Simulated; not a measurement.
## Geometry relaxation of InSiNH₅Cl₃ (part 1 of 2)

System: InSiNH₅Cl₃.
Method: RKS B3LYP-D4/def2-SVP.

The input holds or restrains some coordinates. It belongs to a series of runs on one base structure; here: pulled along the bonds that form and break, towards end A.

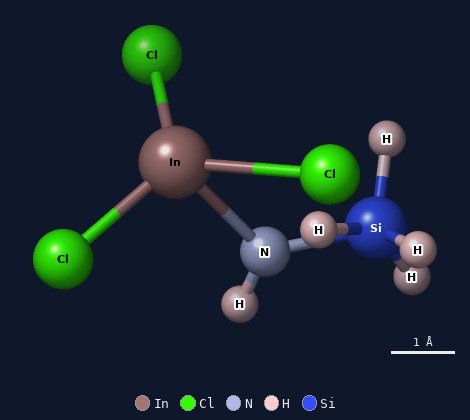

Fig. 1: The input geometry (ball-and-stick view, seen at a tilt). Sticks mark near contacts. Bond lengths as drawn: Cl–In 2.44 to 2.79 Å, H–N 1.06 Å, H–Si 1.46 to 1.54 Å, In–N 2.43 Å and N–Si 1.82 Å.

### Input
```yaml
crystal:
  periodic: [false, false, false]
  atoms:
    - { symbol: In, position_ang: [0.0, 0.0, 0.0] }
    - { symbol: Cl, position_ang: [0.0, 0.0, 2.79] }
    - { symbol: Cl, position_ang: [2.113, 0.0, -1.22] }
    - { symbol: Cl, position_ang: [-2.113, 0.0, -1.22] }
    - { symbol: "N", position_ang: [0.1016, -2.3038, 0.7662] }
    - { symbol: H, position_ang: [-0.4168, -3.0618, 0.2367] }
    - { symbol: Si, position_ang: [1.0677, -2.7278, 2.2492] }
    - { symbol: H, position_ang: [1.2519, -4.1747, 2.3136] }
    - { symbol: H, position_ang: [2.3716, -2.0743, 2.1847] }
    - { symbol: H, position_ang: [0.3556, -2.2751, 3.4407] }
    - { symbol: H, position_ang: [0.0695, -1.5772, 2.0024] }
basis:
  gaussian: { orbitals: def2-SVP }
hamiltonian:
  xc: b3lyp
  dispersion: d4
relax:
  f_tol: 0.15
  max_steps: 25
  restrain:
    - { distance: [0, 4], at: 3.33, k: 30.0 }
    - { distance: [10, 1], at: 2.57, k: 30.0 }
    - { distance: [0, 1], at: 2.44, k: 30.0 }
    - { distance: [10, 4], at: 1.06, k: 30.0 }
```

Command:
```bash
dft run input.yaml --threads 4 --pin off --max-ram 5120MiB --backend cpu --events-out ev --progress --plain --runs-dir out
```

### What the program printed
```
The last accepted step is kept in [file] (removed where the run ends without a failure and the disk answers)
Engine: dft, aarch64-unknown-linux-gnu
Functional definition: B3LYP
  parameter a0 = 0.2
  parameter ax = 0.72
  parameter ac = 0.81
  exchange = (1 - a0 - ax)*slater_x + ax*b88_x + a0*exact_x
  correlation = (1 - ac)*vwn_rpa_c + ac*lyp_c
1481 factors; integrals over basis functions are off by at most 6.0e-4 eV
mean field evaluation 1: about -52172.2265 eV, gradient 5.7e1 eV
mean field evaluation 2: about -52106.9991 eV, gradient 1.3e2 eV
mean field evaluation 4: about -52179.1379 eV, gradient 1.2e1 eV
mean field evaluation 8: about -52179.6566 eV, gradient 3.4e-1 eV
mean field evaluation 16: about -52179.6570 eV, gradient 8.1e-5 eV
mean field -52179.65695933 eV, -1917.5670246135 hartree, gradient 8.1e-5 eV, S^2 0.000000; 0 other end points of the search recorded, 0 dependent functions left out
the calculation of the forces begins
reference -52179.65727696 eV, -1917.5670362863 hartree; 49, 49 occupied and 88, 88 virtual orbitals, 1481 factors
relax step   1: F+E_penalty+E_count = -52180.25688080 eV  Δ(F+E_penalty+E_count) = +0.000e0 eV  max|allowed force component| = 3.961e0 eV/Å  E_restraint = 25.82656761 eV  max|allowed force component, restraints' pulls added| = 2.556e1 eV/Å  Δτ_max = 0.0000 Å  (29 SCF iters, accepted)
  distance In 0 - N 4 = 2.4300 Å
  distance H 10 - Cl 1 = 1.7643 Å
  distance In 0 - Cl 1 = 2.7900 Å
  distance H 10 - N 4 = 1.4343 Å
these checks for a lower state are left out or cut short: starts, cluster_reference, orbital_swaps, neighbouring_geometries, increment
1481 factors; integrals over basis functions are off by at most 5.5e-4 eV
mean field -52180.05632675 eV, -1917.5817010957 hartree, gradient 7.7e-6 eV, S^2 0.000000; 0 other end points of the search recorded, 0 dependent functions left out
[... from here on the field's lines of each further geometry are left out, up to the last ...]
relax step   2: F+E_penalty+E_count = -52180.64123365 eV  Δ(F+E_penalty+E_count) = -3.844e-1 eV  max|allowed force component| = 4.456e0 eV/Å  E_restraint = 10.53726562 eV  max|allowed force component, restraints' pulls added| = 1.638e1 eV/Å  Δτ_max = 0.1974 Å  (37 SCF iters, accepted)
relax step   3: F+E_penalty+E_count = -52181.42931016 eV  Δ(F+E_penalty+E_count) = -7.881e-1 eV  max|allowed force component| = 4.273e0 eV/Å  E_restraint = 3.01946417 eV  max|allowed force component, restraints' pulls added| = 8.460e0 eV/Å  Δτ_max = 0.1947 Å  (31 SCF iters, accepted)
relax step   4: F+E_penalty+E_count = -52182.42455021 eV  Δ(F+E_penalty+E_count) = -9.952e-1 eV  max|allowed force component| = 2.768e0 eV/Å  E_restraint = 0.21011206 eV  max|allowed force component, restraints' pulls added| = 3.067e0 eV/Å  Δτ_max = 0.1946 Å  (29 SCF iters, accepted)
relax step   5: F+E_penalty+E_count = -52183.26793526 eV  Δ(F+E_penalty+E_count) = -8.434e-1 eV  max|allowed force component| = 2.402e0 eV/Å  E_restraint = 0.02922122 eV  max|allowed force component, restraints' pulls added| = 1.579e0 eV/Å  Δτ_max = 0.1948 Å  (30 SCF iters, accepted)
relax step   6: F+E_penalty+E_count = -52183.69642995 eV  Δ(F+E_penalty+E_count) = -4.285e-1 eV  max|allowed force component| = 2.322e0 eV/Å  E_restraint = 0.02271754 eV  max|allowed force component, restraints' pulls added| = 1.852e0 eV/Å  Δτ_max = 0.1949 Å  (28 SCF iters, accepted)
relax step   7: F+E_penalty+E_count = -52183.92458345 eV  Δ(F+E_penalty+E_count) = -2.282e-1 eV  max|allowed force component| = 1.643e0 eV/Å  E_restraint = 0.01571847 eV  max|allowed force component, restraints' pulls added| = 1.359e0 eV/Å  Δτ_max = 0.1966 Å  (28 SCF iters, accepted)
relax step   8: F+E_penalty+E_count = -52184.05483459 eV  Δ(F+E_penalty+E_count) = -1.303e-1 eV  max|allowed force component| = 1.232e0 eV/Å  E_restraint = 0.01674775 eV  max|allowed force component, restraints' pulls added| = 5.532e-1 eV/Å  Δτ_max = 0.2000 Å  (29 SCF iters, accepted)
relax step   9: F+E_penalty+E_count = -52184.10910002 eV  Δ(F+E_penalty+E_count) = -5.427e-2 eV  max|allowed force component| = 9.882e-1 eV/Å  E_restraint = 0.01867670 eV  max|allowed force component, restraints' pulls added| = 1.547e-1 eV/Å  Δτ_max = 0.2000 Å  (28 SCF iters, accepted)
relax step  10: F+E_penalty+E_count = -52184.14131010 eV  Δ(F+E_penalty+E_count) = -3.221e-2 eV  max|allowed force component| = 8.770e-1 eV/Å  E_restraint = 0.02049302 eV  max|allowed force component, restraints' pulls added| = 1.253e-1 eV/Å  Δτ_max = 0.2000 Å  (28 SCF iters, accepted)
relax step  11: F+E_penalty+E_count = -52184.15065294 eV  Δ(F+E_penalty+E_count) = -9.343e-3 eV  max|allowed force component| = 8.506e-1 eV/Å  E_restraint = 0.01654861 eV  max|allowed force component, restraints' pulls added| = 2.764e-1 eV/Å  Δτ_max = 0.1951 Å  (28 SCF iters, accepted)
relax step  12: F+E_penalty+E_count = -52184.16320601 eV  Δ(F+E_penalty+E_count) = -1.255e-2 eV  max|allowed force component| = 8.799e-1 eV/Å  E_restraint = 0.01904328 eV  max|allowed force component, restraints' pulls added| = 2.050e-1 eV/Å  Δτ_max = 0.0888 Å  (29 SCF iters, accepted)
relax step  13: F+E_penalty+E_count = -52184.18583788 eV  Δ(F+E_penalty+E_count) = -2.263e-2 eV  max|allowed force component| = 9.503e-1 eV/Å  E_restraint = 0.02156296 eV  max|allowed force component, restraints' pulls added| = 1.080e-1 eV/Å  Δτ_max = 0.1746 Å  (28 SCF iters, accepted)
relax step  14: F+E_penalty+E_count = -52184.18808044 eV  Δ(F+E_penalty+E_count) = -2.243e-3 eV  max|allowed force component| = 9.971e-1 eV/Å  E_restraint = 0.01791844 eV  max|allowed force component, restraints' pulls added| = 4.507e-1 eV/Å  Δτ_max = 0.1902 Å  (28 SCF iters, accepted)
relax step  15: F+E_penalty+E_count = -52184.19385086 eV  Δ(F+E_penalty+E_count) = -5.770e-3 eV  max|allowed force component| = 9.710e-1 eV/Å  E_restraint = 0.01553388 eV  max|allowed force component, restraints' pulls added| = 2.779e-1 eV/Å  Δτ_max = 0.1369 Å  (29 SCF iters, accepted)
relax step  16: F+E_penalty+E_count = -52184.17127471 eV  Δ(F+E_penalty+E_count) = +2.258e-2 eV  max|allowed force component| = 1.304e0 eV/Å  E_restraint = 0.02452404 eV  max|allowed force component, restraints' pulls added| = 6.467e-1 eV/Å  Δτ_max = 0.1520 Å  (28 SCF iters, rejected (line search))
the calculation of the forces begins
reference -52183.67055812 eV, -1917.7145216486 hartree; 49, 49 occupied and 88, 88 virtual orbitals, 1481 factors
relax step  17: F+E_penalty+E_count = -52184.20842653 eV  Δ(F+E_penalty+E_count) = -1.458e-2 eV  max|allowed force component| = 9.732e-1 eV/Å  E_restraint = 0.01936811 eV  max|allowed force component, restraints' pulls added| = 8.039e-2 eV/Å  Δτ_max = 0.0760 Å  (29 SCF iters, accepted)
```

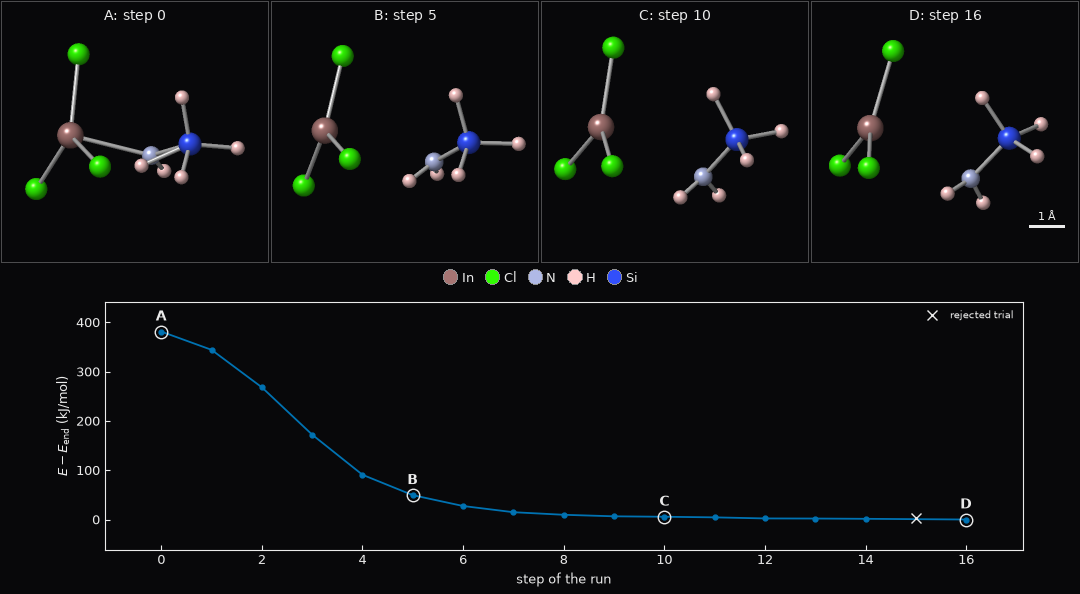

Fig. 2: Frames of the restrained relaxation (ball-and-stick view, seen at a tilt) above the curves, on which the letters mark them (the first geometry is step 0 here and step 1 in the log).

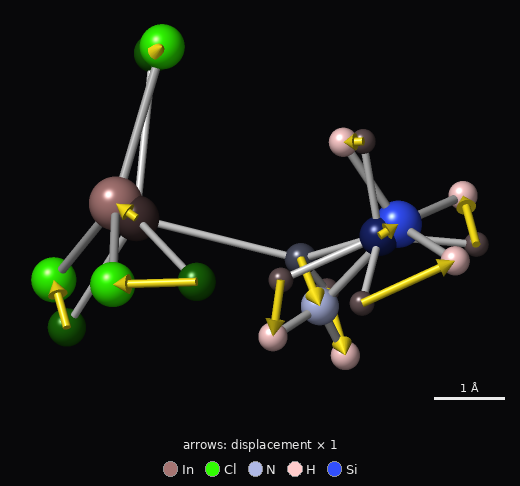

Fig. 3: Start (faint) and end (solid) with the displacements as yellow arrows, at true length (ball-and-stick view, seen at a tilt). The two geometries are laid on each other by the best rigid fit. H10 moves most after the best rigid fit: 1.46 Å. Largest moves by element: H 1.46 Å, Cl 1.28 Å, N 0.96 Å, In 0.37 Å, Si 0.33 Å. Among the contacts that change: In1–N5 2.430 → 3.310 Å, Si7–H11 1.543 → 2.408 Å, N5–H11 1.434 → 1.039 Å, In1–Cl2 2.790 → 2.420 Å. New bonds form: N5–H11 (1.43 → 1.04 Å). Bonds break: In1–N5 (2.43 → 3.31 Å), Si7–H11 (1.54 → 2.41 Å). Among the angles that change: N5–Si7–H10 109.5° → 114.1°, N5–Si7–H8 109.5° → 107.1°, Cl3–In1–Cl4 120.0° → 122.2°. After 16 geometry steps the energy has fallen by 381.3 kJ/mol. Largest force component: 4 eV/Å at the start, 0.97 eV/Å at the end. The line search rejected the trial step at point 15 (counted from 0) and went back. (Atoms are counted from 1 in the order of the input.)

```
  distance In 0 - N 4 = 3.3096 Å
  distance H 10 - Cl 1 = 2.5751 Å
  distance In 0 - Cl 1 = 2.4200 Å
  distance H 10 - N 4 = 1.0388 Å
1481 factors; integrals over basis functions are off by at most 6.1e-4 eV
mean field -52183.67022465 eV, -1917.7145093939 hartree, gradient 2.3e-5 eV, S^2 0.000000; 1 other end points of the search recorded, 0 dependent functions left out
the calculation of the forces begins
reference -52183.67055812 eV, -1917.7145216486 hartree; 49, 49 occupied and 88, 88 virtual orbitals, 1481 factors
Total energy: -52184.20875999 eV, -1917.7343002027 hartree
Atom 0 at     0.079289     0.276282    -0.227593 Å, force    -0.272788    -0.380377     0.944757 eV/Å
Atom 1 at    -0.669881     0.838041     2.003878 Å, force     0.200501    -0.023166    -0.600705 eV/Å
Atom 2 at     2.372333     0.197967    -0.671791 Å, force     0.005455    -0.001535     0.003880 eV/Å
Atom 3 at    -1.525533     0.108334    -1.919778 Å, force    -0.003283    -0.005655    -0.012052 eV/Å
Atom 4 at    -0.274401    -2.478749     1.571979 Å, force    -0.297989     0.973160    -0.010538 eV/Å
Atom 5 at    -0.920599    -3.213366     1.289410 Å, force     0.021416     0.023796     0.010802 eV/Å
Atom 6 at     1.287836    -2.946820     2.229731 Å, force     0.056596    -0.038463     0.033860 eV/Å
Atom 7 at     1.784709    -4.089535     1.408073 Å, force    -0.037591     0.048531     0.025642 eV/Å
Atom 8 at     2.209247    -1.784523     2.108189 Å, force    -0.012092    -0.011789     0.015727 eV/Å
Atom 9 at     1.244551    -3.369111     3.668468 Å, force     0.000649     0.004752    -0.080392 eV/Å
Atom 10 at    -0.786453    -1.733219     2.082935 Å, force     0.339127    -0.589254    -0.330983 eV/Å
Dipole moment:    -0.151749    -0.309447     0.126938 e Å
```

### Trajectory as extended XYZ (Å, eV, eV/Å), 17 frames, from step=1 to step=17
```
11
Properties=species:S:1:pos:R:3:forces:R:3 step=1 energy=-52180.25688
In    0.0000    0.0000    0.0000    0.1707  -2.0385   0.0714
Cl    0.0000    0.0000    2.7900   -0.1117   0.8279  -1.7331
Cl    2.1130    0.0000   -1.2200   -0.8108   0.3954   0.5696
Cl   -2.1130    0.0000   -1.2200    0.8468   0.2708   0.6242
N     0.1016   -2.3038    0.7662    1.2047   1.8323   1.2680
H    -0.4168   -3.0618    0.2367   -0.0043   1.0328   1.5373
Si    1.0677   -2.7278    2.2492    2.3677  -3.0842  -0.9744
H     1.2519   -4.1747    2.3136   -0.0072  -0.6510  -0.0237
H     2.3716   -2.0743    2.1847    0.4035   0.2610   0.0350
H     0.3556   -2.2751    3.4407   -0.0984  -0.5827   0.6870
H     0.0695   -1.5772    2.0024   -3.9609   1.7361  -2.0615
11
Properties=species:S:1:pos:R:3:forces:R:3 step=2 energy=-52180.64123
In   -0.0060    0.1784    0.0336    0.2918  -1.7976   0.4903
Cl   -0.0083    0.1604    2.7397   -0.0858   0.7120  -1.8857
Cl    2.1018    0.0066   -1.2120   -0.9457   0.4101   0.6403
Cl   -2.1022    0.0049   -1.2119    0.8879   0.2861   0.6444
N     0.1176   -2.4313    0.8558    1.6621   3.4223   1.7049
H    -0.4255   -3.0720    0.2525   -0.5986   0.5537   1.3957
Si    1.1032   -2.7712    2.2655    2.3573  -2.6023   0.0758
H     1.2559   -4.1930    2.3156    0.3220  -1.2636   0.3206
H     2.3786   -2.0710    2.1850    0.4936   0.2371   0.0183
H     0.3579   -2.2848    3.4453    0.0715  -0.3089   0.3966
H     0.0282   -1.7217    1.8744   -4.4560   0.3513  -3.8011
```

Run time: the B3LYP-D4/def2-SVP relaxation behind this (11 atoms in its input) took 66 s on 4 threads of Arm Neoverse V1, with a peak memory of 0.43 GiB. The host was shared, so the time is rough. The program was a development build.
